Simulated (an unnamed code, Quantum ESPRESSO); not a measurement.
# Cr(100), 5 layers against a metal electrode, part 2 of 8

How does the Fermi level of Cr(100), 5 layers move as charge is added against a counter-electrode?

Quantum ESPRESSO 7.5; plane-wave DFT, PBE, GBRV ultrasoft pseudopotentials; geometry by the unnamed code with PAW datasets.

So far. Step 2 (Geometry from the unnamed code): The relaxation lowers the energy by 4 meV an atom. Held were the atoms numbered 1, 2 and 3; the forces quoted are those on the free ones.

## Step 3: Self-consistent run: charge -0.0249 e

ESM with bc3 puts vacuum below and a metal electrode at the cell's upper end, z = c/2, which holds the counter charge and sets the zero of potential. tot_charge counts missing electrons, so a negative value adds electrons. The energies and forces that the log prints for charged cells are not used here.

Level of this step: plane-wave DFT, PBE, GBRV ultrasoft pseudopotentials (Quantum ESPRESSO 7.5).

File q0.in:

```
&control
  prefix = 'q0'
  outdir = './out'
  pseudo_dir = './pseudo'
  calculation = 'scf'
  tprnfor = .true.
/
&system
  ibrav = 0
  nat = 5
  ntyp = 2
  ecutwfc = 40
  ecutrho = 200
  occupations = 'smearing'
  smearing = 'mv'
  degauss = 0.02
  assume_isolated = 'esm'
  esm_bc = 'bc3'
  tot_charge = -0.0249
  nspin = 2
  starting_magnetization(1) = 0.33
  starting_magnetization(2) = -0.33
/
&electrons
  conv_thr = 1e-08
  mixing_beta = 0.4
  electron_maxstep = 120
  mixing_mode = 'local-TF'
/
ATOMIC_SPECIES
  Cr  51.9961  cr_pbe_v1.5.uspp.F.UPF
  Cr2 51.9961  cr_pbe_v1.5.uspp.F.UPF
CELL_PARAMETERS angstrom
  2.88000000000000 0.00000000000000 0.00000000000000
  0.00000000000000 2.88000000000000 0.00000000000000
  0.00000000000000 0.00000000000000 20.76000000000000
ATOMIC_POSITIONS crystal
  Cr  0.000000000000 0.000000000000 -0.016916359683
  Cr2 0.500000000000 0.500000000000 0.052447802217
  Cr  0.000000000000 0.000000000000 0.121811964017
  Cr2 0.500000000000 0.500000000000 0.192892347642
  Cr  -0.000000000000 0.000000000000 0.257764143883
K_POINTS automatic
  8 8 1 0 0 0
```

On the command line:

```console
$ OMP_NUM_THREADS=1 mpirun -n 4 pw.x -nk 4 -in q0.in > q0.out
```

What it wrote:

```text
Program PWSCF v.7.5 starts
[citation notice left out]

     Parallel version (MPI & OpenMP), running on       4 processor cores
     Number of MPI processes:                 4
     Threads/MPI process:                     1

     MPI processes distributed on     1 nodes
[...]
Current dimensions of program PWSCF are:
     Max number of different atomic species (ntypx) = 10
     Max number of k-points (npk) =  40000
     Max angular momentum in pseudopotentials (lmaxx) =  4
     Message from routine setup:
     using ibrav=0 with symmetry is DISCOURAGED, use correct ibrav instead

     K-points division:     npool     =       4
     Subspace diagonalization in iterative solution of the eigenvalue problem:
     a serial algorithm will be used

     G-vector sticks info
     --------------------
     sticks:   dense  smooth     PW     G-vecs:    dense   smooth      PW
     Sum         481     373    121                55689    39681    7161

     Using Slab Decomposition

     bravais-lattice index     =            0
     lattice parameter (alat)  =       5.4424  a.u.
     unit-cell volume          =    1162.0075 (a.u.)^3
     number of atoms/cell      =            5
     number of atomic types    =            2
     number of electrons       =        70.02
     number of Kohn-Sham states=           42
     kinetic-energy cutoff     =      40.0000  Ry
     charge density cutoff     =     200.0000  Ry
     scf convergence threshold =      1.0E-08
     mixing beta               =       0.4000
     number of iterations used =            8  local-TF  mixing
     Exchange-correlation=  SLA  PW   PBX  PBC
                           (   1   4   3   4   0   0   0)

     Effective Screening Medium Method
     =================================
     Boundary Conditions: Vacuum-Slab-Metal
     total charge in unit cell        =  -0.0249
     grid points for fit at edges     =        4

     celldm(1)=   5.442411  celldm(2)=   0.000000  celldm(3)=   0.000000
     celldm(4)=   0.000000  celldm(5)=   0.000000  celldm(6)=   0.000000

     crystal axes: (cart. coord. in units of alat)
               a(1) = (   1.000000   0.000000   0.000000 )
               a(2) = (   0.000000   1.000000   0.000000 )
               a(3) = (   0.000000   0.000000   7.208333 )

     reciprocal axes: (cart. coord. in units 2 pi/alat)
               b(1) = (  1.000000  0.000000  0.000000 )
               b(2) = (  0.000000  1.000000  0.000000 )
               b(3) = (  0.000000  0.000000  0.138728 )

     PseudoPot. # 1 for Cr read from file:
     ./pseudo/cr_pbe_v1.5.uspp.F.UPF
     Pseudo is Ultrasoft + core correction, Zval = 14.0
     Generated by new atomic code, or converted to UPF format
     Using radial grid of  857 points,  6 beta functions with:
                l(1) =   0
                l(2) =   0
                l(3) =   1
                l(4) =   1
                l(5) =   2
                l(6) =   2
     Q(r) pseudized with  8 coefficients,  rinner =    0.950   0.950   0.950
                                                       0.950   0.950

     PseudoPot. # 2 for Cr read from file:
     ./pseudo/cr_pbe_v1.5.uspp.F.UPF
     Pseudo is Ultrasoft + core correction, Zval = 14.0
     Generated by new atomic code, or converted to UPF format
     Using radial grid of  857 points,  6 beta functions with:
                l(1) =   0
                l(2) =   0
                l(3) =   1
                l(4) =   1
                l(5) =   2
                l(6) =   2
     Q(r) pseudized with  8 coefficients,  rinner =    0.950   0.950   0.950
                                                       0.950   0.950

     atomic species   valence    mass     pseudopotential
     Cr               14.00    51.99610     Cr( 1.00)
     Cr2              14.00    51.99610     Cr( 1.00)

     Starting magnetic structure
     atomic species   magnetization
     Cr              0.330
     Cr2            -0.330

      8 Sym. Ops. (no inversion) found

   Cartesian axes

     site n.     atom                  positions (alat units)
         1        Cr     tau(   1) = (   0.0000000   0.0000000  -0.1219388  )
         2        Cr2    tau(   2) = (   0.5000000   0.5000000   0.3780612  )
         3        Cr     tau(   3) = (   0.0000000   0.0000000   0.8780612  )
         4        Cr2    tau(   4) = (   0.5000000   0.5000000   1.3904323  )
         5        Cr     tau(   5) = (   0.0000000   0.0000000   1.8580499  )

     number of k points=    15  Marzari-Vanderbilt smearing, width (Ry)=  0.0200
                       cart. coord. in units 2pi/alat
        k(    1) = (   0.0000000   0.0000000   0.0000000), wk =   0.0156250
        k(    2) = (   0.0000000   0.1250000   0.0000000), wk =   0.0625000
        k(    3) = (   0.0000000   0.2500000   0.0000000), wk =   0.0625000
        k(    4) = (   0.0000000   0.3750000   0.0000000), wk =   0.0625000
        k(    5) = (   0.0000000  -0.5000000   0.0000000), wk =   0.0312500
        k(    6) = (   0.1250000   0.1250000   0.0000000), wk =   0.0625000
        k(    7) = (   0.1250000   0.2500000   0.0000000), wk =   0.1250000
        k(    8) = (   0.1250000   0.3750000   0.0000000), wk =   0.1250000
        k(    9) = (   0.1250000  -0.5000000   0.0000000), wk =   0.0625000
        k(   10) = (   0.2500000   0.2500000   0.0000000), wk =   0.0625000
[...]
k(   15) = (  -0.5000000  -0.5000000   0.0000000), wk =   0.0156250

     Dense  grid:    55689 G-vectors     FFT dimensions: (  25,  25, 180)

     Smooth grid:    39681 G-vectors     FFT dimensions: (  24,  24, 160)

     Check: negative core charge=   -0.000006
     Generating pointlists ...
     new r_m :   0.3497 (alat units)  1.9032 (a.u.) for type    1
     new r_m :   0.3497 (alat units)  1.9032 (a.u.) for type    2

     Initial potential from superposition of free atoms

     starting charge      64.9999, renormalised to      70.0249

     negative rho (up, down):  5.892E-03 2.996E-03
     Starting wfcs are   50 randomized atomic wfcs

     Self-consistent Calculation

     iteration #  1     ecut=    40.00 Ry     beta= 0.40
     Davidson diagonalization with overlap
     ethr =  1.00E-02,  avg # of iterations = 10.1

     negative rho (up, down):  1.249E-02 1.342E-02

[...]
total energy              =    -877.27203951 Ry
     estimated scf accuracy    <       0.00503565 Ry

     total magnetization       =     4.18 Bohr mag/cell
     absolute magnetization    =    11.66 Bohr mag/cell

[...]
iteration # 35     ecut=    40.00 Ry     beta= 0.40
[...]
negative rho (up, down):  1.258E-03 1.156E-02

[...]
total energy              =    -877.25262221 Ry
     estimated scf accuracy    <       0.00000095 Ry

     total magnetization       =     4.12 Bohr mag/cell
     absolute magnetization    =    11.08 Bohr mag/cell

     iteration # 36     ecut=    40.00 Ry     beta= 0.40
[...]
negative rho (up, down):  1.260E-03 1.155E-02

[...]
total energy              =    -877.25267502 Ry
     estimated scf accuracy    <       0.00000044 Ry

     total magnetization       =     4.12 Bohr mag/cell
     absolute magnetization    =    11.08 Bohr mag/cell

     iteration # 37     ecut=    40.00 Ry     beta= 0.40
[...]
negative rho (up, down):  1.264E-03 1.155E-02

[...]
total energy              =    -877.25274918 Ry
     estimated scf accuracy    <       0.00000009 Ry

     total magnetization       =     4.12 Bohr mag/cell
     absolute magnetization    =    11.07 Bohr mag/cell

     iteration # 38     ecut=    40.00 Ry     beta= 0.40
[...]
negative rho (up, down):  1.257E-03 1.154E-02

[...]
total energy              =    -877.25276806 Ry
     estimated scf accuracy    <       0.00000054 Ry

     total magnetization       =     4.12 Bohr mag/cell
     absolute magnetization    =    11.07 Bohr mag/cell

     iteration # 39     ecut=    40.00 Ry     beta= 0.40
[...]
negative rho (up, down):  1.255E-03 1.154E-02

[...]
total energy              =    -877.25277035 Ry
     estimated scf accuracy    <       0.00000013 Ry

     total magnetization       =     4.12 Bohr mag/cell
     absolute magnetization    =    11.07 Bohr mag/cell

     iteration # 40     ecut=    40.00 Ry     beta= 0.40
[...]
negative rho (up, down):  1.256E-03 1.154E-02

[...]
total energy              =    -877.25279162 Ry
     estimated scf accuracy    <       0.00000003 Ry

     total magnetization       =     4.12 Bohr mag/cell
     absolute magnetization    =    11.06 Bohr mag/cell

     iteration # 41     ecut=    40.00 Ry     beta= 0.40
[...]
negative rho (up, down):  1.254E-03 1.154E-02

[...]
total energy              =    -877.25277866 Ry
     estimated scf accuracy    <       0.00000002 Ry

     total magnetization       =     4.12 Bohr mag/cell
     absolute magnetization    =    11.06 Bohr mag/cell

     iteration # 42     ecut=    40.00 Ry     beta= 0.40
[...]
negative rho (up, down):  1.253E-03 1.154E-02

     Magnetic moment per site  (integrated on atomic sphere of radius R)
     atom   1 (R=0.350)  charge= 12.0234  magn=  2.6471
     atom   2 (R=0.350)  charge= 12.1306  magn= -1.6255
     atom   3 (R=0.350)  charge= 12.1259  magn=  1.4107
     atom   4 (R=0.350)  charge= 12.1511  magn= -1.5353
     atom   5 (R=0.350)  charge= 12.0535  magn=  2.4766

[...]
End of self-consistent calculation

 ------ SPIN UP ------------

          k = 0.0000 0.0000 0.0000 (  5039 PWs)   bands (ev):

   -74.6500 -74.6202 -74.3215 -72.6299 -72.5591 -46.1433 -46.1215 -45.8710
   -45.8710 -45.8462 -45.8462 -45.7236 -45.5825 -45.5825 -43.9489 -43.9384
   -43.9384 -43.8639 -43.8639 -43.8335  -9.2370  -7.7938  -6.2823  -5.8442
    -5.7878  -5.3761  -5.1548  -4.2371  -3.1223  -3.0503  -2.9714  -2.9714
    -2.9505  -2.9505  -2.9126  -2.9126  -2.7394  -2.3913  -2.0266  -1.9755
    -1.0329  -0.8982

          k = 0.0000 0.1250 0.0000 (  4991 PWs)   bands (ev):

   -74.6476 -74.6175 -74.3186 -72.6290 -72.5579 -46.1436 -46.1230 -45.8934
   -45.8692 -45.8678 -45.8419 -45.7217 -45.6081 -45.5778 -43.9588 -43.9403
   -43.9394 -43.8827 -43.8658 -43.8301  -8.9189  -7.5193  -6.0914  -5.7086
    -5.6044  -5.3254  -4.9837  -4.1918  -3.5311  -3.3419  -3.2617  -3.1712
    -2.9973  -2.9065  -2.6676  -2.6385  -2.4785  -2.3731  -2.3178  -1.6591
    -1.0197  -0.9585

          k = 0.0000 0.2500 0.0000 (  4965 PWs)   bands (ev):

   -74.6418 -74.6109 -74.3116 -72.6267 -72.5550 -46.1452 -46.1267 -45.9465
   -45.9229 -45.8599 -45.8313 -45.7201 -45.6676 -45.5664 -44.0069 -43.9455
   -43.9406 -43.9021 -43.8701 -43.8248  -8.0380  -6.8339  -5.7817  -5.4684
    -5.3686  -5.1179  -4.3475  -3.8527  -3.7781  -3.6968  -3.5363  -3.5188
    -3.0701  -3.0485  -2.9831  -2.5607  -2.3315  -2.1434  -1.7877  -1.1743
    -1.1472  -1.0333

          k = 0.0000 0.3750 0.0000 (  4953 PWs)   bands (ev):

   -74.6360 -74.6044 -74.3045 -72.6245 -72.5521 -46.1485 -46.1297 -45.9989
   -45.9757 -45.8521 -45.8208 -45.7246 -45.7199 -45.5546 -44.0566 -43.9735
   -43.9513 -43.8876 -43.8740 -43.8199  -6.8605  -6.2695  -5.6875  -5.4352
    -5.2914  -4.5416  -4.0092  -3.8570  -3.8053  -3.7472  -3.6322  -3.3336
    -3.2429  -2.8328  -2.7598  -2.6078  -2.2624  -1.7304  -1.5970  -1.2017
    -0.9439  -0.8634

          k = 0.0000-0.5000 0.0000 (  4962 PWs)   bands (ev):

   -74.6336 -74.6017 -74.3015 -72.6236 -72.5509 -46.1505 -46.1305 -46.0206
   -45.9975 -45.8489 -45.8165 -45.7474 -45.7202 -45.5496 -44.0778 -43.9871
   -43.9539 -43.8815 -43.8754 -43.8174  -6.1927  -6.0441  -5.7803  -5.4471
    -5.2792  -4.1180  -4.1071  -3.9997  -3.8894  -3.6059  -3.5783  -3.3860
    -3.3758  -2.8855  -2.2912  -2.2094  -2.0469  -1.8236  -1.2867  -1.0399
    -0.9954  -0.8114

          k = 0.1250 0.1250 0.0000 (  4979 PWs)   bands (ev):

   -74.6453 -74.6149 -74.3158 -72.6278 -72.5565 -46.1432 -46.1232 -45.8912
   -45.8896 -45.8675 -45.8630 -45.7201 -45.6043 -45.6024 -43.9649 -43.9556
   -43.9316 -43.8861 -43.8809 -43.8285  -8.6095  -7.2417  -5.8620  -5.5261
    -5.4697  -5.1248  -4.9634  -4.1967  -3.7433  -3.5110  -3.4168  -3.1312
    -3.0667  -2.9853  -2.9522  -2.7429  -2.3873  -2.2994  -2.2278  -1.4312
    -0.8802  -0.7516

[...]
the Fermi energy is    -2.0528 ev

!    total energy              =    -877.25277468 Ry
     estimated scf accuracy    <          6.0E-09 Ry
     smearing contrib. (-TS)   =       0.00173449 Ry
     internal energy E=F+TS    =    -877.25450916 Ry

     The total energy is F=E-TS. E is the sum of the following terms:
     one-electron contribution =  -52736.96235406 Ry
     hartree contribution      =   26354.29737530 Ry
     xc contribution           =    -112.42213262 Ry
     ewald contribution        =   25617.83260222 Ry

     total magnetization       =     4.12 Bohr mag/cell
     absolute magnetization    =    11.06 Bohr mag/cell

     convergence has been achieved in  42 iterations

     negative rho (up, down):  1.253E-03 1.154E-02

     Forces acting on atoms (cartesian axes, Ry/au):

     atom    1 type  1   force =     0.00000000    0.00000000    0.01444269
     atom    2 type  2   force =     0.00000000    0.00000000   -0.01485458
     atom    3 type  1   force =     0.00000000    0.00000000   -0.00346482
     atom    4 type  2   force =     0.00000000    0.00000000   -0.00025835
     atom    5 type  1   force =     0.00000000    0.00000000    0.00288541

     Total force =     0.021205     Total SCF correction =     0.000587

[...]
=------------------------------------------------------------------------------=
   JOB DONE.
=------------------------------------------------------------------------------=
[...]
```

Read from the output:

| Quantity | Value |
| --- | --- |
| Fermi energy | -2.053 eV |
| magnetization | 4.12 μB |
| absolute magnetization | 11.06 μB |
| site moments | 2.647, -1.625, 1.411, -1.535, 2.477 μB |
| slope of the potential below | -0.003876 eV/Å |
| vacuum line at the lower end of the cell, over the Fermi level | 3.712 eV |
| slope of the potential above | -0.5341 eV/Å |
| vacuum line at the upper end of the cell, over the Fermi level | 2.054 eV |

The potential energy, planar mean oscillates, so the rows of the table below give means over windows of 1.5 Å about each position, cut where the curve ends. Its maxima inside the range that stand out by 2 % of the span (Å: eV): 0.3: -6.97, 1.9: -7.12, 3.2: -6.56, 4.7: -8.80, 7.7: 3.22. Its minima: -0.3: -18.1, 1.0: -18.4, 2.5: -18.4, 4.0: -18.6, 5.3: -18.2.

Electrostatic potential energy of an electron; zero at the Fermi level. Table of potential energy, planar mean by z; means over each step:

| z (Å) | potential energy, planar mean (eV) |
| --- | --- |
| -9.63 | 3.71 |
| -8.13 | 3.71 |
| -6.63 | 3.70 |
| -5.13 | 3.69 |
| -3.63 | 3.65 |
| -2.13 | 2.71 |
| -0.63 | -10.2 |
| 0.87 | -12.6 |
| 2.37 | -12.5 |
| 3.87 | -12.6 |
| 5.37 | -11.9 |
| 6.87 | 1.96 |
| 8.37 | 3.03 |
| 9.87 | 2.42 |

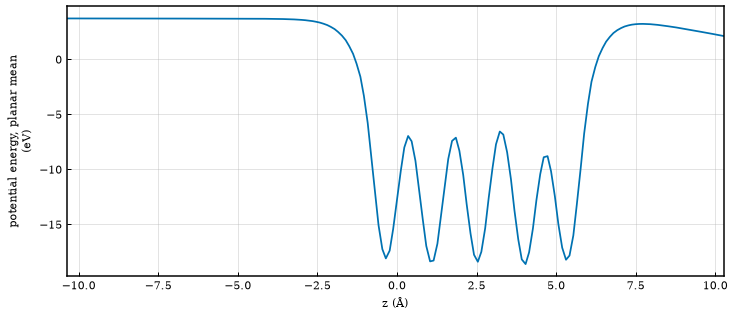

Potential energy, planar mean, plotted against z.

The run needed 42 iterations to bring the estimated error under 1e-08 Ry. The cell keeps a moment of 4.1 μB; the absolute moment is much larger, so some atoms point against the others, which may be a metastable state.

Inside the slab this potential holds the local part of the pseudopotentials, which can be repulsive at the nuclei; only its value in the vacuum has a meaning of its own.

Gauss's law asks for a slope of 180.95 q/A = -0.543 eV/Å in the gap; the run gives -0.534.

[end of part 2 of 8]

[Logs are printed without paths, hosts, clocks, repeated set-up lines and the standing remarks that a program may print on its own settings, such as how far it seeks lower states.]

[Hosts, paths, dates, database ids (printed as entryN), source tags and the programs' standing remarks are cut or masked in the printed files.]

[Maps of the electrostatic potential energy from the unnamed code leave out the sawtooth potential of an applied field or a dipole correction, so their vacuum need not be flat; planar profiles and work functions include it.]
